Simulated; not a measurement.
# Sc3SnMo: what a guessed cell relaxes into, part 3 of 3

Where does this trial cell of Sc3SnMo go when cell and atoms are let free?

DFT PBE, scalar-relativistic, plane waves, PAW. Earlier steps stand in the parts before.

## (5) Final relaxation

The end of the coarse run is made exact in the group found at a tolerance of 0.06 Å and reduced to its primitive cell.

The input, input.yaml:

```yaml
crystal:
  lattice:
    - [5.2076242464, 0.0, 0.0]
    - [0.0, 5.2076242464, 0.0]
    - [0.0, 0.0, 5.2076242464]
  atoms:
    - { symbol: Sc, position: [0.0, 0.5, 0.5] }
    - { symbol: Sc, position: [0.5, 0.0, 0.5] }
    - { symbol: Sc, position: [0.5, 0.5, 0.0] }
    - { symbol: Sn, position: [0.5, 0.5, 0.5] }
    - { symbol: Mo, position: [0.0, 0.0, 0.0], spin: 3.76 }
basis:
  ecutwfc: 420
kpoints:
  mp_grid: { grid: [8, 8, 8] }
hamiltonian:
  xc: pbe
scf:
  occupations: { method: gaussian, width: 0.1 }
output:
  forces: true
  stress: true
  eigenvalues: true
  populations: true
magnetization:
  spin_polarized: true
relax:
  adjacent_minimum: "off"
  f_tol: 0.01
  max_steps: 80
  cell: { stress_tol: 0.05 }
```

The run is started by

```
dft run input.yaml --threads 1 --pin off --max-ram 2048MiB --backend cpu --events-out ev --progress --plain --runs-dir out
```

The program printed:

```text
Warning: RAYON_NUM_THREADS=1 ignored (pool sized by the plan → 1); use --threads N
Engine: dft, aarch64-unknown-linux-gnu
Pseudopotentials: kind: paw
Pseudopotential: Sc, paw, valence charge 11, recommended cutoff 420 eV (normal), Sc.paw
Pseudopotential: Sn, paw, valence charge 14, recommended cutoff 420 eV (normal), Sn.paw
Pseudopotential: Mo, paw, valence charge 14, recommended cutoff 420 eV (normal), Mo.paw
Functional definition: PBE
  parameter kappa = 0.804
  parameter beta = 0.06672455060314922
  exchange = pbe_x(kappa = kappa, mu = beta*pi^2/3)
  correlation = pbe_c(beta = beta)
Crystal: 5 atoms, lattice volume = 141.227 Å³
Basis set: ecut = 420 eV, 2777 PW (Γ), exchange–correlation on 72×72×72 points (8 copies of the dense FFT grid, shifted against one another)
Bands: 39, of which v1, the nominal top of the filled ones, is band 31 counted from 1 (30 counted from 0)
Symmetry: 48 space group operations
Space group: Pm-3m (ITA 221), of the structure as read, at distance tolerance 5.2e-5 Å
Magnetic group: BNS 221.92 (UNI 1594), of the structure as read, at distance tolerance 5.2e-5 Å
k-points: 35 of 512
Non-local potential: Sc, projectors of the file, l = 0: 3, l = 1: 2, l = 2: 3, l = 3: 1
Non-local potential: Sn, projectors of the file, l = 0: 2, l = 1: 2, l = 2: 2, l = 3: 2
Non-local potential: Mo, projectors of the file, l = 0: 3, l = 1: 2, l = 2: 2, l = 3: 1
PAW form: soft (Blöchl's): semilocal exchange-correlation on the pseudo side does not see the compensation charge
PAW one-centre angular grid: Sc, 590 points (default); XC on 64 Gauss nodes
PAW one-centre angular grid: Sn, 590 points (default); XC on 64 Gauss nodes
PAW one-centre angular grid: Mo, 590 points (default); XC on 64 Gauss nodes
Initial density: superposition of atomic densities (chi_scale 0.1, normalization cell, long waves kept (reshape's long-wave potential 0.00 eV rms))
Starting moments: Σ|m| = 3.76 μB on 1 of 5 sites
Initial wavefunctions: pseudopotential atomic-orbital guess
Functional: x = pbe(κ = 0.804, μ = 0.2195149727645171), c = pbe(β = 0.06672455060314922)
SCF iter   1: F=—  HF=-17372.068851 eV  |F-HF|=—  |Δ(HF+E_count)|=         —  Δρ=9.96e-2 (↑9.96e-2 ↓3.19e-2)  dr2=8.24e1  dr2_m=1.81e0  M=2.703 μB ∫|m|=2.716 μB  β_m=0.30  ethr=3.10e-3  ⟨swp⟩=5.7  Hψ=10194  notcnv=0
Mixer restart at iter 1: flushing history
preconditioner: auto → Kerker (q_TF=auto, 2.372 Å⁻¹)  [metal: Δε(μ)=0.007 eV  Ē_g=3.752 eV  σ=0.100 eV  W_gap=0.04  n_scr=26 (ndim 8)  ℏωp=13.6 eV  f_vac=0.000  D(μ)=11.06/eV (n_scr^D=122)]
spin=Collinear: Kerker preconditioning applied to the charge; magnetization (m = ρ↑ − ρ↓) channel mixes plain (no charge-response kernel on spin).
SCF iter   2: F=—  HF=-17384.009780 eV  |F-HF|=—  |Δ(HF+E_count)|=    1.19e1  Δρ=2.21e-2 (↑2.21e-2 ↓2.05e-2)  dr2=9.62e0  dr2_m=1.53e-2  M=3.220 μB ∫|m|=3.486 μB  β_m=0.35  ethr=3.10e-3  ⟨swp⟩=4.2  Hψ=6900  notcnv=0  defer=142
SCF iter   3: F=—  HF=-17382.702178 eV  |F-HF|=—  |Δ(HF+E_count)|=    1.31e0  Δρ=1.21e-2 (↑1.19e-2 ↓1.21e-2)  dr2=2.75e0  dr2_m=1.66e-2  M=3.190 μB ∫|m|=3.517 μB  β_m=0.53  ethr=3.10e-3  ⟨swp⟩=4.0  Hψ=5038  notcnv=0  defer=138
SCF iter   4: F=—  HF=-17382.177241 eV  |F-HF|=—  |Δ(HF+E_count)|=   5.25e-1  Δρ=1.06e-2 (↑1.06e-2 ↓4.25e-3)  dr2=6.15e-1  dr2_m=1.67e-2  M=3.158 μB ∫|m|=3.678 μB  β_m=0.72  ethr=3.10e-3  ⟨swp⟩=3.8  Hψ=4948  notcnv=0  defer=133
SCF iter   5: F=—  HF=-17382.488655 eV  |F-HF|=—  |Δ(HF+E_count)|=   3.11e-1  Δρ=4.98e-3 (↑4.98e-3 ↓1.11e-3)  dr2=1.02e-1  dr2_m=8.43e-3  M=3.100 μB ∫|m|=3.791 μB  β_m=0.86  ethr=1.01e-3  ⟨swp⟩=3.8  Hψ=5543  notcnv=2  defer=135
SCF iter   6: F=—  HF=-17382.560286 eV  |F-HF|=—  |Δ(HF+E_count)|=         —  Δρ=5.19e-3 (↑5.19e-3 ↓3.61e-3)  dr2=1.22e-2  dr2_m=2.47e-2  M=3.227 μB ∫|m|=4.173 μB  β_m=0.86  ethr=1.67e-4  ⟨swp⟩=3.0  Hψ=4060  notcnv=0  defer=121
Mixer restart at iter 6: flushing history
SCF iter   7: F=—  HF=-17382.559738 eV  |F-HF|=—  |Δ(HF+E_count)|=   5.48e-4  Δρ=2.04e-3 (↑1.30e-3 ↓2.04e-3)  dr2=3.10e-3  dr2_m=3.34e-3  M=3.215 μB ∫|m|=4.316 μB  β_m=0.93  ethr=2.00e-5  ⟨swp⟩=2.8  Hψ=4791  notcnv=0  defer=121
SCF iter   8: F=—  HF=-17382.562183 eV  |F-HF|=—  |Δ(HF+E_count)|=   2.45e-3  Δρ=8.92e-4 (↑8.92e-4 ↓5.75e-4)  dr2=5.81e-4  dr2_m=6.14e-4  M=3.211 μB ∫|m|=4.380 μB  β_m=0.97  ethr=5.09e-6  ⟨swp⟩=2.8  Hψ=5659  notcnv=0  defer=116
SCF iter   9: F=—  HF=-17382.562659 eV  |F-HF|=—  |Δ(HF+E_count)|=   4.76e-4  Δρ=1.84e-4 (↑1.45e-4 ↓1.84e-4)  dr2=1.12e-4  dr2_m=2.53e-5  M=3.188 μB ∫|m|=4.428 μB  β_m=0.98  ethr=9.52e-7  ⟨swp⟩=2.9  Hψ=5217  notcnv=0  defer=116
SCF iter  10: F=—  HF=-17382.562750 eV  |F-HF|=—  |Δ(HF+E_count)|=   9.08e-5  Δρ=8.80e-5 (↑8.80e-5 ↓6.10e-5)  dr2=2.58e-5  dr2_m=3.41e-6  M=3.169 μB ∫|m|=4.442 μB  β_m=0.99  ethr=1.83e-7  ⟨swp⟩=3.0  Hψ=5118  notcnv=0  defer=116
SCF iter  11: F=—  HF=-17382.562714 eV  |F-HF|=—  |Δ(HF+E_count)|=   3.57e-5  Δρ=4.43e-5 (↑2.80e-5 ↓4.43e-5)  dr2=5.00e-6  dr2_m=1.28e-6  M=3.160 μB ∫|m|=4.446 μB  β_m=1.00  ethr=4.23e-8  ⟨swp⟩=3.4  Hψ=5599  notcnv=0  defer=116
SCF iter  12: F=—  HF=-17382.562718 eV  |F-HF|=—  |Δ(HF+E_count)|=   4.37e-6  Δρ=1.60e-5 (↑1.39e-5 ↓1.60e-5)  dr2=9.78e-7  dr2_m=2.03e-7  M=3.154 μB ∫|m|=4.448 μB  β_m=1.00  ethr=8.19e-9  ⟨swp⟩=2.3  Hψ=3796  notcnv=0  defer=116
SCF iter  13: F=—  HF=-17382.562719 eV  |F-HF|=—  |Δ(HF+E_count)|=   7.76e-7  Δρ=5.86e-6 (↑5.86e-6 ↓3.90e-6)  dr2=2.51e-7  dr2_m=1.03e-8  M=3.151 μB ∫|m|=4.449 μB  β_m=1.00  ethr=1.60e-9  ⟨swp⟩=2.3  Hψ=3507  notcnv=0  defer=116
SCF iter  14: F=—  HF=-17382.562719 eV  |F-HF|=—  |Δ(HF+E_count)|=   7.05e-8  Δρ=1.31e-6 (↑1.31e-6 ↓1.26e-6)  dr2=7.09e-9  dr2_m=1.17e-9  M=3.150 μB ∫|m|=4.449 μB  β_m=0.98  ethr=4.11e-10  ⟨swp⟩=2.3  Hψ=3495  notcnv=0  defer=116
iter 15 did not close the SCF: its close was put off until two iterations running show no level that it waits for move by more than its bar (scf_convergence_deferred on its scf_iter line)
SCF iter  15: F=-17382.562719 eV  HF=-17382.562719 eV  |F-HF|=1.46e-9  |Δ(HF+E_count)|=   5.43e-9  Δρ=4.74e-7 (↑4.74e-7 ↓4.10e-7)  dr2=1.57e-9  dr2_m=1.86e-11  M=3.150 μB ∫|m|=4.449 μB  β_m=0.84  ethr=1.16e-11  ⟨swp⟩=10.0  Hψ=12166  notcnv=0
iter 16 did not close the SCF: its close was put off until two iterations running show no level that it waits for move by more than its bar (scf_convergence_deferred on its scf_iter line)
SCF iter  16: F=-17382.562719 eV  HF=-17382.562719 eV  |F-HF|=2.18e-11  |Δ(HF+E_count)|=  2.40e-10  Δρ=7.79e-8 (↑7.79e-8 ↓5.78e-8)  dr2=1.87e-11  dr2_m=3.20e-12  M=3.150 μB ∫|m|=4.449 μB  β_m=0.92  ethr=2.58e-12  ⟨swp⟩=1.0  Hψ=6795  notcnv=0
SCF iter  17: F=-17382.562719 eV  HF=-17382.562719 eV  |F-HF|=3.64e-12  |Δ(HF+E_count)|=  3.64e-11  Δρ=3.29e-8 (↑3.29e-8 ↓1.85e-8)  dr2=3.91e-12  dr2_m=4.89e-13  M=3.150 μB ∫|m|=4.449 μB  ethr=1.00e-12  ⟨swp⟩=1.0  Hψ=5882  notcnv=0
SCF 1 converged in 17 iterations: F = -17382.562719 eV  dr2 = 3.91e-12
relax step   1: F+E_penalty+E_count = -17382.56271926 eV  Δ(F+E_penalty+E_count) = +0.000e0 eV  max|allowed force component| = 2.621e-28 eV/Å  Δτ_max = 0.0000 Å  P = +2.931 GPa  Ω = 141.227 Å³  (17 SCF iters, dr2 threshold 1.00e-7 eV, accepted)
[... 23 lines left out ...]
relax step   2: F+E_penalty+E_count = -17382.63002994 eV  Δ(F+E_penalty+E_count) = -6.731e-2 eV  max|allowed force component| = 1.501e-29 eV/Å  Δτ_max = 0.0000 Å  P = -0.529 GPa  Ω = 151.235 Å³  energy of the carried Pulay correction = -1.634e-3 eV  (12 SCF iters, dr2 threshold 5.00e-7 eV, accepted)
[... 17 lines left out ...]
relax step   3: F+E_penalty+E_count = -17382.63321357 eV  Δ(F+E_penalty+E_count) = -3.184e-3 eV  max|allowed force component| = 5.364e-29 eV/Å  Δτ_max = 0.0000 Å  P = -0.045 GPa  Ω = 149.613 Å³  energy of the carried Pulay correction = -1.377e-3 eV  (10 SCF iters, dr2 threshold 5.00e-7 eV, accepted)
[... 14 lines left out ...]
relax step   4: F+E_penalty+E_count = -17382.63449927 eV  Δ(F+E_penalty+E_count) = -1.286e-3 eV  max|allowed force component| = 1.043e-28 eV/Å  Δτ_max = 0.0000 Å  P = -0.049 GPa  Ω = 149.613 Å³  stress off target by 4.91e-2 GPa  SCF on the basis re-selected at this cell (its energy is not comparable with the rows above)  (9 SCF iters)
basis re-selected at this cell: Δ(F+E_penalty+E_count) = -1.286e-3 eV, ΔP = -0.004 GPa vs the last step (what re-selecting the basis moved, of the pressure what is left beyond the Pulay correction that the steps carried, after the strain that the cell walked since its last selection, with what the two solves' SCF thresholds leave and, on support functions, any second-order correction that the steps lacked; it is no measure of the basis error at this ecutwfc). This SCF's stress stands 4.91e-2 GPa from its target on what of the cell is left free (relax.cell.stress_tol is 5.00e-2 GPa) and its largest allowed force component is 1.04e-28 eV/Å (relax.f_tol is 1.00e-2 eV/Å): within both
SCF converged after 9 iterations
Magnetization: 3.2154 μB (32.1077 up, 28.8923 down)
Absolute magnetization: 4.7079 μB (∫|ρ↑−ρ↓|, with the PAW one-centre terms)
Spin contamination: 0.8753 ħ² per cell (⟨S²⟩ above its minimum at these occupations)
Per-site moments (μB) at R_I (Å): [(-0.11729771566162987, 1.0949243141875102), (-0.11729771566162978, 1.0949243141875102), (-0.11729771566162968, 1.0949243141875102), (0.028282840683890708, 1.0949243141875102), (3.576596445800037, 1.548456814896037)]
Free energy (F): -17382.634499 eV
Harris-Foulkes:  -17382.634499 eV  (|F-HF|=1.82e-11)
Internal energy: -17382.590136 eV  (E = F + TS)
E sigma→0 (E₀):  -17382.612318 eV
Entropy (-TS):   -0.044363 eV (-8.873 meV/atom)
Fermi energy:    8.007277 eV
--- Per-component energies (eV) ---
  E_band       = -909.362315
  E_kinetic    = 1404.238709
  E_local      = -5509.328558  (includes V_loc(G=0)·N_el)
  E_nonlocal   = 364.069321
  E_hartree    = 2193.561030
  E_xc         = -873.928349
  E_vxc        = -705.594870  (∫ρ·V_xc dr)
  E_paw        = -10205.843797  (= ΣΔE_a)
  E_vpaw       = -849.869057  (= ΣTr[D̂ρ^β])
  E_aug_tail   = 0.000070  (compensation charges beyond the density's cutoff)
  E_ewald      = -4755.358563
  E_smearing   = -0.044363  (= −TS)
  E_closure    = 0.000000  (closes the sum)
  Σ components = -17382.634499   (vs F -17382.634499, Δ=0.00e0)
--- Forces (eV/Å), atoms counted from 1 ---
  atom   1  Sc     0.00000000     0.00000000    -0.00000000
  atom   2  Sc     0.00000000     0.00000000    -0.00000000
  atom   3  Sc     0.00000000    -0.00000000     0.00000000
  atom   4  Sn     0.00000000    -0.00000000     0.00000000
  atom   5  Mo    -0.00000000     0.00000000    -0.00000000
  max |Σ_I F_I| component: 2.36e-28 eV/Å
--- Stress (GPa, compression-positive) ---
       -0.049063       0.000000       0.000000
        0.000000      -0.049063       0.000000
       -0.000000       0.000000      -0.049063
  P = ⅓ Tr σ = -0.0491 GPa (-0.491 kbar)
--- Band table (eV; the first three rows and the last of 70) ---
  k-point 0 ↑: bands = ["-53.6976", "-42.0592", "-42.0497", "-42.0497", "-27.8529", "-27.8529", "-27.8529", "-20.7103", "-20.7103", "-20.7103", "-20.6825", "-20.6825", "-20.6825", "-20.6284", "-20.6284", "-20.6284", "-12.9611", "-12.9611", "-12.8327", "-12.8327", "-12.8327", "-0.4534", "4.8282", "6.2856", "6.2856", "6.5752", "6.5752", "6.5752", "6.9159", "6.9159", "6.9159", "8.4083", "8.4083", "8.4083", "9.1261", "9.1261", "9.8550", "9.8550", "10.0467"]
[... 3 lines left out ...]
--- Relaxed structure (3 steps of the walk, 3 accepted, 1 SCFs on fresh bases) ---
  F+E_penalty+E_count = -17382.63449927 eV   max|allowed force component| = 1.043e-28 eV/Å   (the final SCF, on the basis selected at the relaxed cell)
  cell:  # Å, volume = 149.6134 Å³
    - [5.308723947575808, -9.007734844061134e-34, 1.1555579666323413e-33]
    - [1.2638915260041237e-34, 5.308723947575808, 0.0]
    - [1.1555579666323413e-33, 0.0, 5.308723947575808]
  atoms:
    - { symbol: Sc, position: [-7.199335911506496e-34, 0.49999999999999994, 0.49999999999999994] }
    - { symbol: Sc, position: [0.49999999999999994, -1.0848314387201751e-34, 0.49999999999999994] }
    - { symbol: Sc, position: [0.49999999999999994, 0.49999999999999994, -2.46552599709062e-35] }
    - { symbol: Sn, position: [0.49999999999999994, 0.49999999999999994, 0.49999999999999994] }
    - { symbol: Mo, position: [-2.5148365170375127e-34, -1.824489237847081e-34, -4.931051994180679e-35] }
--- Löwdin populations: 5 sites ---
  site symbol       q [e]    m [muB]
     0     Sc     10.4542    -0.2371
     1     Sc     10.4542    -0.2371
     2     Sc     10.4542    -0.2371
     3     Sn     14.9120     0.0500
     4     Mo     14.0888     3.9654
  spilling = 0.010435 (of n_electrons = 61.000000)
```

Wall time 2.6 min (1 thread of Arm Neoverse V1, shared host); peak memory 0.64 GiB.

Step by step:

```csv
step,E - E(step 1) (eV/cell),largest force component (eV/Å),pressure (GPa),volume (Å³)
1,0.0000,0.0000,2.93,141.23
2,-0.0673,0.0000,-0.53,151.23
3,-0.0705,0.0000,-0.04,149.61
4,-0.0718,0.0000,-0.05,149.61
```

Step 1 is the start. Step 4 repeats the geometry before it on a plane-wave basis chosen anew for that cell, so its energy need not be comparable with the rows above.

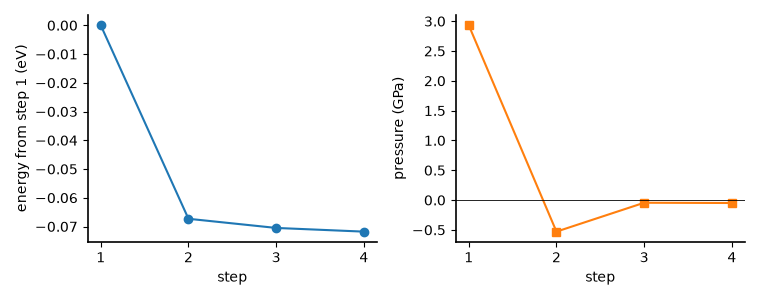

Energy and pressure along the relaxation.

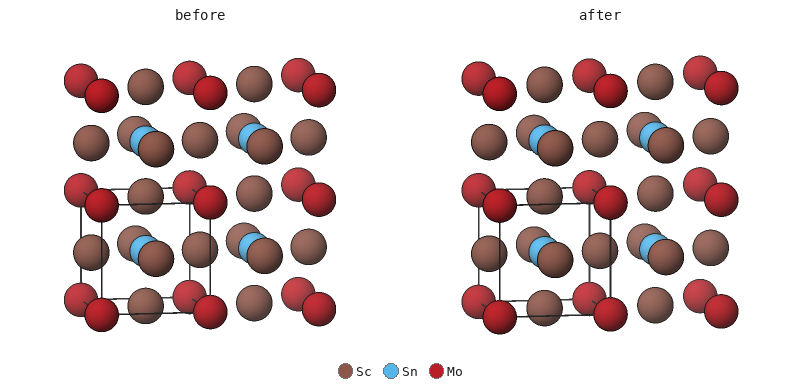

The structure before (left) and after (right) the relaxation, drawn at the same scale.

|  | before | after | change |
| --- | --- | --- | --- |
| a (Å) | 5.208 | 5.309 | +1.9 % |
| b (Å) | 5.208 | 5.309 | +1.9 % |
| c (Å) | 5.208 | 5.309 | +1.9 % |
| volume (Å³/atom) | 28.25 | 29.92 | +5.9 % |
| shortest distance (Å) | 2.604 | 2.654 | +1.9 % |
| space group (0.01 Å) | Pm-3m | Pm-3m | same |

The run keeps the 48 symmetry operations of the start, so it could not have lowered the symmetry.

Per atom:

| atom | moment in the atom's sphere (μB) | Löwdin electrons |
| --- | --- | --- |
| Sc1 | -0.12 | 10.45 |
| Sc2 | -0.12 | 10.45 |
| Sc3 | -0.12 | 10.45 |
| Sn4 | 0.03 | 14.91 |
| Mo5 | 3.58 | 14.09 |

The Löwdin counts miss 0.64 of the 61 electrons, which the atomic orbitals do not span, so they are no charges.

## (6) Results

What follows sums up all 3 parts. Changes of volume or cell count from the first structure of part 1.

```
                              quantity                                                                      value
symmetry at the end (tolerance 0.05 Å)                                                space group Pm-3m (No. 221)
                     conventional cell  a = 5.309 Å, b = 5.309 Å, c = 5.309 Å, α = 90.00°, β = 90.00°, γ = 90.00°
                                volume                                                              29.92 Å³/atom
     energy over the elements, grey Sn                                                              +1.01 eV/atom
                       gap on the mesh                                                               none (metal)
                          total moment                                                               3.22 μB/cell
```

What this shows: The space group Pm-3m (No. 221) is kept, and the volume per atom grows by 37.1 % from the first guess. With a positive formation energy it can't be a ground state. No finished test with a distortion of lower symmetry is shown, so the end may be a saddle point. Other magnetic orders were not searched.
